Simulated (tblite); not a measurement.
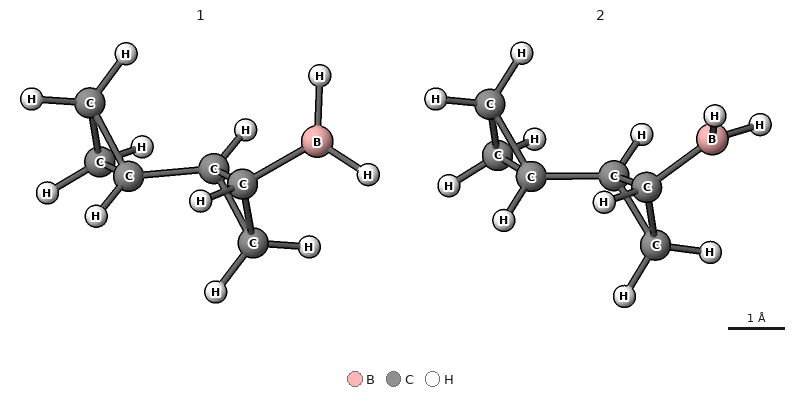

Two geometries of C$_{6}$H$_{11}$B, drawn at one scale. One is the start of a relaxation, the other its converged end. Style: ball-and-stick. Shown at a tilt.

Theory: GFN2-xTB geometry optimisation, gas phase in tblite 0.8.0. 

**Which geometry has the lower energy?**

Structure 2 is the relaxed one. The energy falls by 19.5 kcal/mol in 138 geometry steps. An H atom moves most after the best rigid fit: 1.57 Å. By element the largest moves are H 1.57 Å, C 0.13 Å, B 0.10 Å. Near-neighbour distances that change, for instance: B–C 1.594 → 1.533 Å, C–C 1.539 → 1.480 Å, C–H 1.124 → 1.086 Å, C–H 1.105 → 1.079 Å. Bond angles that change, for instance: H–C–H 123.5° → 113.7°, C–C–H 122.0° → 113.9°, H–C–H 121.9° → 113.9°. Groups turn about B–C by about 90°.

The GFN2-xTB geometry optimisation behind this (18 atoms in its input) took 0.62 s of wall time on one thread of Arm Neoverse V2, with a peak memory of 0.18 GiB. The host was shared, so the time is rough.
